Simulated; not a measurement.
**Sb3Pt: a trial structure relaxed**

Where does Sb3Pt go from the start given, Cu3Au (L1_2) type (Pm-3m, No. 221)?

Method: DFT PBE, scalar-relativistic, plane waves, PAW.

1 further run of the same task is left out (it didn't finish).

## (1) The structure to begin with

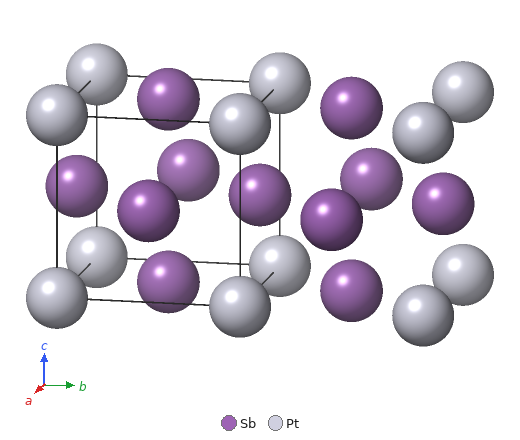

Start, viewed slightly off an axis; antimony purple, platinum light grey. 1×2×1 cells are drawn. Atoms on the faces are drawn again on the opposite ones.

As a file:

```cif
data_structure
_symmetry_space_group_name_H-M 'Pm-3m'
_symmetry_Int_Tables_number 221
_cell_length_a 4.5879
_cell_length_b 4.5879
_cell_length_c 4.5879
_cell_angle_alpha 90.000
_cell_angle_beta 90.000
_cell_angle_gamma 90.000
_cell_volume 96.57
loop_
_atom_site_label
_atom_site_type_symbol
_atom_site_symmetry_multiplicity
_atom_site_Wyckoff_symbol
_atom_site_fract_x
_atom_site_fract_y
_atom_site_fract_z
_atom_site_occupancy
Sb1 Sb 3 c 0.00000 0.50000 0.50000 1
Pt1 Pt 1 a 0.00000 0.00000 0.00000 1
```

## (2) Quick check of gap, pressure and forces

input.yaml

```yaml
crystal:
  lattice:
    - [4.5878916529, 0.0, 0.0]
    - [0.0, 4.5878916529, 0.0]
    - [0.0, 0.0, 4.5878916529]
  atoms:
    - { symbol: Sb, position: [0.0, 0.5, 0.5] }
    - { symbol: Sb, position: [0.5, 0.0, 0.5] }
    - { symbol: Sb, position: [0.5, 0.5, 0.0] }
    - { symbol: Pt, position: [0.0, 0.0, 0.0] }
basis:
  ecutwfc: 420
kpoints:
  mp_grid: { grid: [4, 4, 4] }
hamiltonian:
  xc: pbe
scf:
  occupations: { method: gaussian, width: 0.1 }
  lower_state_search: "off"
output:
  forces: true
  stress: true
  eigenvalues: true
```

Started as:

```console
$ dft run input.yaml --threads 1 --pin off --max-ram 2560MiB --backend cpu --events-out ev --progress --plain --runs-dir out
```

The program printed, shortened:

```text
[...]
SCF converged after 6 iterations
Free energy (F): -31975.518919 eV
[...]
E sigma→0 (E₀):  -31975.511149 eV
Entropy (-TS):   -0.015539 eV (-3.885 meV/atom)
Fermi energy:    13.706171 eV
[...]
--- Forces (eV/Å), atoms counted from 1 ---
  atom   1  Sb     0.00000000    -0.00000000    -0.00000000
  atom   2  Sb     0.00000000    -0.00000000     0.00000000
  atom   3  Sb     0.00000000    -0.00000000    -0.00000000
  atom   4  Pt    -0.00000000     0.00000000     0.00000000
[...]
--- Stress (GPa, compression-positive) ---
       -2.101283       0.000000       0.000000
        0.000000      -2.101283       0.000000
        0.000000       0.000000      -2.101283
  P = ⅓ Tr σ = -2.1013 GPa (-21.013 kbar)
--- Band table (eV; the first three rows and the last of 10) ---
[...]
```

It took 1.8 s on 1 thread of Arm Neoverse V2, shared host; peak memory 0.34 GiB.

The probe gives pressure -2.1 GPa, largest force 0.00 eV/Å, gap on this mesh none (metal). The gap decides the next run's mesh: 10×10×10 points.

## (3) The relaxation

input.yaml, as its differences from that of step 2:

```diff
@@ -13,3 +13,3 @@
 kpoints:
-  mp_grid: { grid: [4, 4, 4] }
+  mp_grid: { grid: [10, 10, 10] }
 hamiltonian:
@@ -18,3 +18,2 @@
   occupations: { method: gaussian, width: 0.1 }
-  lower_state_search: "off"
 output:
@@ -23 +22,6 @@
   eigenvalues: true
+relax:
+  adjacent_minimum: "off"
+  f_tol: 0.01
+  max_steps: 80
+  cell: { stress_tol: 0.05 }
```

Started as:

```console
$ dft run input.yaml --threads 1 --pin off --max-ram 2560MiB --backend cpu --events-out ev --progress --plain --runs-dir out
```

The program printed:

```text
Warning: RAYON_NUM_THREADS=1 ignored (pool sized by the plan → 1); use --threads N
Engine: dft, aarch64-unknown-linux-gnu
Pseudopotentials: kind: paw
Pseudopotential: Sb, paw, valence charge 15, recommended cutoff 420 eV (normal), Sb.paw
Pseudopotential: Pt, paw, valence charge 18, recommended cutoff 420 eV (normal), Pt.paw
Functional definition: PBE
  parameter kappa = 0.804
  parameter beta = 0.06672455060314922
  exchange = pbe_x(kappa = kappa, mu = beta*pi^2/3)
  correlation = pbe_c(beta = beta)
Crystal: 4 atoms, lattice volume = 96.569 Å³
Basis set: ecut = 420 eV, 1863 PW (Γ), exchange–correlation on 64×64×64 points (8 copies of the dense FFT grid, shifted against one another)
Bands: 38, of which v1, the nominal top of the filled ones, is band 32 counted from 1 (31 counted from 0)
Symmetry: 48 space group operations
Space group: Pm-3m (ITA 221), of the structure as read, at distance tolerance 4.6e-5 Å
k-points: 56 of 1000
Non-local potential: Sb, projectors of the file, l = 0: 2, l = 1: 2, l = 2: 2, l = 3: 2
Non-local potential: Pt, projectors of the file, l = 0: 3, l = 1: 2, l = 2: 2, l = 3: 1
PAW form: soft (Blöchl's): semilocal exchange-correlation on the pseudo side does not see the compensation charge
PAW one-centre angular grid: Sb, 590 points (default); XC on 64 Gauss nodes
PAW one-centre angular grid: Pt, 590 points (default); XC on 64 Gauss nodes
Initial density: superposition of atomic densities (neutral atoms: chi_scale 0, normalization atom), corrected by the library's trained network
Initial wavefunctions: pseudopotential atomic-orbital guess
Functional: x = pbe(κ = 0.804, μ = 0.2195149727645171), c = pbe(β = 0.06672455060314922)
SCF iter   1: F=—  HF=-31975.480832 eV  |F-HF|=—  |Δ(HF+E_count)|=         —  Δρ=1.83e-3  dr2=4.03e-3  ethr=1.77e-3  ⟨swp⟩=7.5  Hψ=8864  notcnv=0
preconditioner: auto → Kerker (q_TF=auto, 2.541 Å⁻¹)  [metal: Δε(μ)=0.013 eV  Ē_g=7.059 eV  σ=0.100 eV  W_gap=0.07  n_scr=26 (ndim 8)  ℏωp=18.9 eV  f_vac=0.000  D(μ)=2.54/eV (n_scr^D=18)]
SCF iter   2: F=—  HF=-31975.481027 eV  |F-HF|=—  |Δ(HF+E_count)|=   1.95e-4  Δρ=1.10e-3  dr2=1.69e-3  ethr=6.39e-6  ⟨swp⟩=2.1  Hψ=3184  notcnv=0
SCF iter   3: F=—  HF=-31975.480954 eV  |F-HF|=—  |Δ(HF+E_count)|=   7.31e-5  Δρ=2.38e-4  dr2=1.83e-4  ethr=2.68e-6  ⟨swp⟩=1.9  Hψ=2189  notcnv=0
SCF iter   4: F=—  HF=-31975.480919 eV  |F-HF|=—  |Δ(HF+E_count)|=   3.47e-5  Δρ=1.00e-4  dr2=7.64e-6  ethr=2.91e-7  ⟨swp⟩=2.0  Hψ=2589  notcnv=0
SCF iter   5: F=—  HF=-31975.480896 eV  |F-HF|=—  |Δ(HF+E_count)|=   2.35e-5  Δρ=1.86e-5  dr2=4.83e-7  ethr=1.21e-8  ⟨swp⟩=2.0  Hψ=2778  notcnv=0
SCF iter   6: F=-31975.480896 eV  HF=-31975.480896 eV  |F-HF|=1.25e-8  |Δ(HF+E_count)|=   4.69e-8  Δρ=6.37e-6  dr2=5.84e-8  ethr=1.59e-10  ⟨swp⟩=9.3  Hψ=8703  notcnv=0
SCF 1 converged in 6 iterations: F = -31975.480896 eV  dr2 = 5.84e-8
relax step   1: F+E_penalty+E_count = -31975.48089557 eV  Δ(F+E_penalty+E_count) = +0.000e0 eV  max|allowed force component| = 2.748e-28 eV/Å  Δτ_max = 0.0000 Å  P = -1.677 GPa  Ω = 96.569 Å³  (6 SCF iters, dr2 threshold 1.00e-7 eV, accepted)
Crystal: 4 atoms, lattice volume = 92.628 Å³
Basis set: ecut = 420 eV, 1839 PW (Γ), exchange–correlation on 64×64×64 points (8 copies of the dense FFT grid, shifted against one another)
Initial density: handed on by an earlier stage of this run
Initial wavefunctions: those handed on with the density
iter 1 solved again at ethr=3.49e-5 eV; its pass at ethr=3.10e-3 eV (dr2=2.20e-2 eV) is discarded
SCF iter   1: F=—  HF=-31975.486354 eV  |F-HF|=—  |Δ(HF+E_count)|=         —  Δρ=3.30e-3  dr2=2.24e-2  ethr=3.49e-5  ⟨swp⟩=1.1  Hψ=9973  notcnv=0
preconditioner: auto → Kerker (q_TF=auto, 2.559 Å⁻¹)  [metal: Δε(μ)=0.016 eV  Ē_g=7.271 eV  σ=0.100 eV  W_gap=0.09  n_scr=26 (ndim 8)  ℏωp=19.3 eV  f_vac=0.000  D(μ)=2.53/eV (n_scr^D=18)]
SCF iter   2: F=—  HF=-31975.483978 eV  |F-HF|=—  |Δ(HF+E_count)|=   2.38e-3  Δρ=1.66e-3  dr2=6.33e-3  ethr=3.49e-5  ⟨swp⟩=1.0  Hψ=2128  notcnv=0
SCF iter   3: F=—  HF=-31975.483124 eV  |F-HF|=—  |Δ(HF+E_count)|=   8.54e-4  Δρ=2.78e-4  dr2=1.50e-4  ethr=1.00e-5  ⟨swp⟩=2.0  Hψ=2381  notcnv=0
SCF iter   4: F=—  HF=-31975.483085 eV  |F-HF|=—  |Δ(HF+E_count)|=   3.95e-5  Δρ=7.24e-5  dr2=1.06e-5  ethr=2.37e-7  ⟨swp⟩=2.0  Hψ=3844  notcnv=0
SCF iter   5: F=—  HF=-31975.483083 eV  |F-HF|=—  |Δ(HF+E_count)|=   1.66e-6  Δρ=2.48e-5  dr2=9.87e-7  ethr=1.69e-8  ⟨swp⟩=2.4  Hψ=3133  notcnv=0
SCF iter   6: F=-31975.483083 eV  HF=-31975.483083 eV  |F-HF|=4.91e-8  |Δ(HF+E_count)|=   3.01e-7  Δρ=8.53e-6  dr2=9.80e-8  ethr=6.35e-10  ⟨swp⟩=6.6  Hψ=8283  notcnv=0
SCF 2 converged in 6 iterations: F = -31975.483083 eV  dr2 = 9.80e-8
relax step   2: F+E_penalty+E_count = -31975.48308254 eV  Δ(F+E_penalty+E_count) = -2.187e-3 eV  max|allowed force component| = 6.298e-29 eV/Å  Δτ_max = 0.0000 Å  P = +1.726 GPa  Ω = 92.628 Å³  energy of the carried Pulay correction = +1.104e-3 eV  (6 SCF iters, dr2 threshold 4.00e-7 eV, accepted)
Crystal: 4 atoms, lattice volume = 94.586 Å³
iter 1 solved again at ethr=9.56e-6 eV; its pass at ethr=3.10e-3 eV (dr2=6.02e-3 eV) is discarded
SCF iter   1: F=—  HF=-31975.493345 eV  |F-HF|=—  |Δ(HF+E_count)|=         —  Δρ=1.68e-3  dr2=6.06e-3  ethr=9.56e-6  ⟨swp⟩=1.1  Hψ=10466  notcnv=0
preconditioner: auto → Kerker (q_TF=auto, 2.550 Å⁻¹)  [metal: Δε(μ)=0.038 eV  Ē_g=7.178 eV  σ=0.100 eV  W_gap=0.20  n_scr=26 (ndim 8)  ℏωp=19.1 eV  f_vac=0.000  D(μ)=2.51/eV (n_scr^D=18)]
SCF iter   2: F=—  HF=-31975.492700 eV  |F-HF|=—  |Δ(HF+E_count)|=   6.44e-4  Δρ=8.42e-4  dr2=1.70e-3  ethr=9.56e-6  ⟨swp⟩=1.0  Hψ=2128  notcnv=0
SCF iter   3: F=—  HF=-31975.492469 eV  |F-HF|=—  |Δ(HF+E_count)|=   2.31e-4  Δρ=1.41e-4  dr2=3.96e-5  ethr=2.70e-6  ⟨swp⟩=2.0  Hψ=2360  notcnv=0
SCF iter   4: F=—  HF=-31975.492441 eV  |F-HF|=—  |Δ(HF+E_count)|=   2.78e-5  Δρ=3.46e-5  dr2=2.77e-6  ethr=6.29e-8  ⟨swp⟩=2.0  Hψ=3844  notcnv=0
iter 5 did not close the SCF: its close was put off for the readings that it lacked (scf_convergence_deferred on its scf_iter line)
SCF iter   5: F=-31975.492441 eV  HF=-31975.492441 eV  |F-HF|=1.61e-7  |Δ(HF+E_count)|=   4.50e-7  Δρ=1.24e-5  dr2=2.46e-7  ethr=4.40e-9  ⟨swp⟩=2.2  Hψ=2822  notcnv=0
SCF iter   6: F=-31975.492441 eV  HF=-31975.492441 eV  |F-HF|=1.26e-8  |Δ(HF+E_count)|=   6.94e-8  Δρ=4.28e-6  dr2=2.60e-8  ethr=3.90e-10  ⟨swp⟩=3.0  Hψ=8067  notcnv=0
SCF 3 converged in 6 iterations: F = -31975.492441 eV  dr2 = 2.60e-8
relax step   3: F+E_penalty+E_count = -31975.49244066 eV  Δ(F+E_penalty+E_count) = -9.358e-3 eV  max|allowed force component| = 2.117e-29 eV/Å  Δτ_max = 0.0000 Å  P = -0.068 GPa  Ω = 94.586 Å³  energy of the carried Pulay correction = +5.496e-4 eV  (6 SCF iters, dr2 threshold 4.00e-7 eV, accepted)
Crystal: 4 atoms, lattice volume = 94.511 Å³
iter 1 solved again at ethr=1.41e-8 eV; its pass at ethr=3.10e-3 eV (dr2=8.90e-6 eV) is discarded
SCF iter   1: F=—  HF=-31975.492499 eV  |F-HF|=—  |Δ(HF+E_count)|=         —  Δρ=6.65e-5  dr2=9.24e-6  ethr=1.41e-8  ⟨swp⟩=2.2  Hψ=9567  notcnv=0
preconditioner: auto → Kerker (q_TF=auto, 2.550 Å⁻¹)  [metal: Δε(μ)=0.035 eV  Ē_g=7.172 eV  σ=0.100 eV  W_gap=0.19  n_scr=26 (ndim 8)  ℏωp=19.1 eV  f_vac=0.000  D(μ)=2.54/eV (n_scr^D=18)]
SCF iter   2: F=—  HF=-31975.492479 eV  |F-HF|=—  |Δ(HF+E_count)|=   2.09e-5  Δρ=3.21e-5  dr2=2.43e-6  ethr=1.41e-8  ⟨swp⟩=1.0  Hψ=2130  notcnv=0
SCF iter   3: F=—  HF=-31975.492478 eV  |F-HF|=—  |Δ(HF+E_count)|=   3.36e-7  Δρ=5.50e-6  dr2=7.14e-8  ethr=3.85e-9  ⟨swp⟩=2.0  Hψ=2312  notcnv=0
iter 4 did not close the SCF: its close was put off for the readings that it lacked (scf_convergence_deferred on its scf_iter line)
SCF iter   4: F=-31975.492478 eV  HF=-31975.492478 eV  |F-HF|=1.22e-9  |Δ(HF+E_count)|=   1.20e-8  Δρ=9.54e-7  dr2=1.88e-9  ethr=1.13e-10  ⟨swp⟩=2.0  Hψ=2553  notcnv=0
iter 5 did not close the SCF: its close was put off for the readings that it lacked (scf_convergence_deferred on its scf_iter line)
SCF iter   5: F=-31975.492478 eV  HF=-31975.492478 eV  |F-HF|=6.55e-11  |Δ(HF+E_count)|=  5.38e-10  Δρ=2.77e-7  dr2=1.00e-10  ethr=2.98e-12  ⟨swp⟩=2.0  Hψ=2835  notcnv=0
SCF iter   6: F=-31975.492478 eV  HF=-31975.492478 eV  |F-HF|=3.64e-12  |Δ(HF+E_count)|=  1.82e-11  Δρ=1.07e-7  dr2=1.43e-11  ethr=1.00e-12  ⟨swp⟩=2.0  Hψ=5993  notcnv=0
SCF 4 converged in 6 iterations: F = -31975.492478 eV  dr2 = 1.43e-11
relax step   4: F+E_penalty+E_count = -31975.49247827 eV  Δ(F+E_penalty+E_count) = -3.761e-5 eV  max|allowed force component| = 6.837e-30 eV/Å  Δτ_max = 0.0000 Å  P = -0.003 GPa  Ω = 94.511 Å³  energy of the carried Pulay correction = +5.707e-4 eV  (6 SCF iters, dr2 threshold 1.14e-8 eV, accepted)
Initial wavefunctions: pseudopotential atomic-orbital guess (no wavefunctions were taken with the density)
iter 1 solved again at ethr=7.61e-8 eV; its pass at ethr=3.10e-3 eV (dr2=4.79e-5 eV) is discarded
SCF iter   1: F=—  HF=-31975.491878 eV  |F-HF|=—  |Δ(HF+E_count)|=         —  Δρ=3.40e-5  dr2=1.70e-7  ethr=7.61e-8  ⟨swp⟩=3.4  Hψ=13958  notcnv=0
SCF iter   2: F=—  HF=-31975.491864 eV  |F-HF|=—  |Δ(HF+E_count)|=   1.44e-5  Δρ=1.76e-5  dr2=4.24e-8  ethr=2.69e-10  ⟨swp⟩=2.0  Hψ=3892  notcnv=0
SCF iter   3: F=—  HF=-31975.491864 eV  |F-HF|=—  |Δ(HF+E_count)|=   6.08e-8  Δρ=1.28e-6  dr2=6.34e-10  ethr=6.73e-11  ⟨swp⟩=2.0  Hψ=3899  notcnv=0
SCF iter   4: F=—  HF=-31975.491864 eV  |F-HF|=—  |Δ(HF+E_count)|=  6.51e-10  Δρ=1.98e-7  dr2=6.16e-11  ethr=1.01e-12  ⟨swp⟩=2.0  Hψ=2840  notcnv=0
iter 5 did not close the SCF: its close was put off for the readings that it lacked (scf_convergence_deferred on its scf_iter line)
SCF iter   5: F=-31975.491864 eV  HF=-31975.491864 eV  |F-HF|=3.64e-12  |Δ(HF+E_count)|=  7.28e-12  Δρ=6.87e-8  dr2=7.71e-12  ethr=1.00e-12  ⟨swp⟩=1.0  Hψ=2128  notcnv=0
iter 6 did not close the SCF: its close was put off for the readings that it lacked (scf_convergence_deferred on its scf_iter line)
SCF iter   6: F=-31975.491864 eV  HF=-31975.491864 eV  |F-HF|=0.00e0  |Δ(HF+E_count)|=  1.09e-11  Δρ=2.15e-8  dr2=5.31e-13  ethr=1.00e-12  ⟨swp⟩=1.0  Hψ=2128  notcnv=0
iter 7 did not close the SCF: its close was put off for the readings that it lacked (scf_convergence_deferred on its scf_iter line)
SCF iter   7: F=-31975.491864 eV  HF=-31975.491864 eV  |F-HF|=7.28e-12  |Δ(HF+E_count)|=  7.28e-12  Δρ=4.60e-9  dr2=1.89e-14  ethr=1.00e-12  ⟨swp⟩=1.0  Hψ=2128  notcnv=0
iter 8 did not close the SCF: its close was put off for the readings that it lacked (scf_convergence_deferred on its scf_iter line)
SCF iter   8: F=-31975.491864 eV  HF=-31975.491864 eV  |F-HF|=1.46e-11  |Δ(HF+E_count)|=    0.00e0  Δρ=1.17e-9  dr2=2.14e-15  ethr=1.00e-12  ⟨swp⟩=1.0  Hψ=2128  notcnv=0
SCF iter   9: F=-31975.491864 eV  HF=-31975.491864 eV  |F-HF|=3.64e-12  |Δ(HF+E_count)|=  3.64e-12  Δρ=3.19e-10  dr2=1.01e-16  ethr=1.00e-12  ⟨swp⟩=1.3  Hψ=4597  notcnv=0
SCF 5 converged in 9 iterations: F = -31975.491864 eV  dr2 = 1.01e-16
relax step   5: F+E_penalty+E_count = -31975.49186391 eV  Δ(F+E_penalty+E_count) = +6.144e-4 eV  max|allowed force component| = 2.597e-29 eV/Å  Δτ_max = 0.0000 Å  P = +0.001 GPa  Ω = 94.511 Å³  stress off target by 1.49e-3 GPa  SCF on the basis re-selected at this cell (its energy is not comparable with the rows above)  (9 SCF iters)
basis re-selected at this cell: Δ(F+E_penalty+E_count) = +6.144e-4 eV, ΔP = +0.004 GPa vs the last step (what re-selecting the basis moved, of the pressure what is left beyond the Pulay correction that the steps carried, after the strain that the cell walked since its last selection, with what the two solves' SCF thresholds leave and, on support functions, any second-order correction that the steps lacked; it is no measure of the basis error at this ecutwfc). This SCF's stress stands 1.49e-3 GPa from its target on what of the cell is left free (relax.cell.stress_tol is 5.00e-2 GPa) and its largest allowed force component is 2.60e-29 eV/Å (relax.f_tol is 1.00e-2 eV/Å): within both
SCF converged after 9 iterations
Free energy (F): -31975.491864 eV
Harris-Foulkes:  -31975.491864 eV  (|F-HF|=3.64e-12)
Internal energy: -31975.479188 eV  (E = F + TS)
E sigma→0 (E₀):  -31975.485526 eV
Entropy (-TS):   -0.012676 eV (-3.169 meV/atom)
Fermi energy:    13.809191 eV
--- Per-component energies (eV) ---
  E_band       = -634.488246
  E_kinetic    = 1258.226303
  E_local      = -6079.529441  (includes V_loc(G=0)·N_el)
  E_nonlocal   = 1285.484073
  E_hartree    = 2629.917278
  E_xc         = -677.440020
  E_vxc        = -591.761352  (∫ρ·V_xc dr)
  E_paw        = -23177.310378  (= ΣΔE_a)
  E_vpaw       = -1766.742578  (= ΣTr[D̂ρ^β])
  E_aug_tail   = 0.000192  (compensation charges beyond the density's cutoff)
  E_ewald      = -7214.827195
  E_smearing   = -0.012676  (= −TS)
  E_closure    = 0.000000  (closes the sum)
  Σ components = -31975.491864   (vs F -31975.491864, Δ=0.00e0)
--- Forces (eV/Å), atoms counted from 1 ---
  atom   1  Sb    -0.00000000     0.00000000     0.00000000
  atom   2  Sb     0.00000000     0.00000000    -0.00000000
  atom   3  Sb    -0.00000000     0.00000000     0.00000000
  atom   4  Pt     0.00000000    -0.00000000     0.00000000
  max |Σ_I F_I| component: 3.92e-29 eV/Å
--- Stress (GPa, compression-positive) ---
        0.001485       0.000000       0.000000
        0.000000       0.001485      -0.000000
        0.000000      -0.000000       0.001485
  P = ⅓ Tr σ = 0.0015 GPa (0.015 kbar)
--- Band table (eV; the first three rows and the last of 56) ---
  k-point 0: bands = ["-83.9644", "-38.2073", "-38.2073", "-38.2073", "-15.7548", "-15.7548", "-15.7548", "-15.7216", "-15.7081", "-15.7081", "-15.6572", "-15.6572", "-15.6572", "-15.6205", "-15.6205", "-15.6147", "-15.5800", "-15.5800", "-15.5800", "0.7084", "6.2882", "6.2882", "9.1898", "9.1898", "9.1898", "11.2582", "11.2582", "11.2582", "11.7280", "11.7280", "12.3947", "14.5895", "14.5895", "14.5895", "16.7413", "16.7413", "16.7413", "20.3753"]
  k-point 1: bands = ["-83.9644", "-38.2073", "-38.2073", "-38.2073", "-15.7544", "-15.7508", "-15.7508", "-15.7193", "-15.7079", "-15.7060", "-15.6577", "-15.6573", "-15.6573", "-15.6225", "-15.6204", "-15.6167", "-15.5842", "-15.5842", "-15.5800", "0.7787", "5.9321", "6.3281", "9.2140", "9.2140", "9.4013", "11.2611", "11.2652", "11.2652", "11.5314", "11.7694", "12.7076", "14.5831", "14.5831", "14.6757", "16.2717", "16.5171", "16.5171", "20.5298"]
  k-point 2: bands = ["-83.9644", "-38.2074", "-38.2073", "-38.2073", "-15.7531", "-15.7391", "-15.7391", "-15.7127", "-15.7073", "-15.7001", "-15.6590", "-15.6573", "-15.6573", "-15.6283", "-15.6222", "-15.6203", "-15.5966", "-15.5966", "-15.5800", "0.9871", "5.1547", "6.4400", "9.2732", "9.2732", "9.8247", "11.0687", "11.2689", "11.3177", "11.3177", "11.8282", "13.5920", "14.3771", "14.3771", "14.8466", "15.3608", "16.3012", "16.3012", "20.4656"]
  k-point 55: bands = ["-83.9644", "-38.2076", "-38.2076", "-38.2076", "-15.7183", "-15.7183", "-15.7183", "-15.7077", "-15.7077", "-15.7077", "-15.7016", "-15.6444", "-15.6444", "-15.6304", "-15.6304", "-15.6304", "-15.6012", "-15.6012", "-15.6012", "4.3172", "4.3172", "4.3172", "7.1679", "8.6758", "8.6758", "8.6758", "11.2335", "11.6061", "11.6061", "11.9977", "11.9977", "11.9977", "18.1281", "18.1281", "18.4740", "18.4740", "18.4740", "23.5532"]
--- Relaxed structure (4 steps of the walk, 4 accepted, 1 SCFs on fresh bases) ---
  F+E_penalty+E_count = -31975.49186391 eV   max|allowed force component| = 2.597e-29 eV/Å   (the final SCF, on the basis selected at the relaxed cell)
  cell:  # Å, volume = 94.5108 Å³
    - [4.555056377349356, 3.290130321661528e-34, 7.3827314534844035e-34]
    - [2.969141997596989e-34, 4.555056377349356, 2.0061770254033706e-36]
    - [7.3827314534844035e-34, 2.0061770254033706e-36, 4.555056377349356]
  atoms:
    - { symbol: Sb, position: [2.5187124153218897e-34, 0.5, 0.5] }
    - { symbol: Sb, position: [0.5, -3.3233011035507294e-34, 0.5] }
    - { symbol: Sb, position: [0.5, 0.5, -1.3992846751729665e-35] }
    - { symbol: Pt, position: [-2.5187124153321035e-34, 2.693622999718592e-34, 1.3992846751779374e-35] }
```

Run time: 47 s. Hardware: 1 thread of Arm Neoverse V2, shared host; peak memory 0.45 GiB.

Step by step:

| step | E - E(step 1) (eV/cell) | largest force component (eV/Å) | pressure (GPa) | volume (Å³) |
| --- | --- | --- | --- | --- |
| 1 | 0.0000 | 0.0000 | -1.68 | 96.57 |
| 2 | -0.0022 | 0.0000 | 1.73 | 92.63 |
| 3 | -0.0115 | 0.0000 | -0.07 | 94.59 |
| 4 | -0.0116 | 0.0000 | 0.00 | 94.51 |
| 5 | -0.0110 | 0.0000 | 0.00 | 94.51 |

Step 1 is the start. Step 5 repeats the geometry before it on a plane-wave basis chosen anew for that cell, so its energy need not be comparable with the rows above.

|  | before | after | change |
| --- | --- | --- | --- |
| a (Å) | 4.588 | 4.555 | -0.7 % |
| b (Å) | 4.588 | 4.555 | -0.7 % |
| c (Å) | 4.588 | 4.555 | -0.7 % |
| volume (Å³/atom) | 24.14 | 23.63 | -2.1 % |
| shortest distance (Å) | 3.244 | 3.221 | -0.7 % |
| space group (0.01 Å) | Pm-3m | Pm-3m | same |

The run keeps the 48 symmetry operations of the start, so it could not have lowered the symmetry.

[end of part 1 of 2]
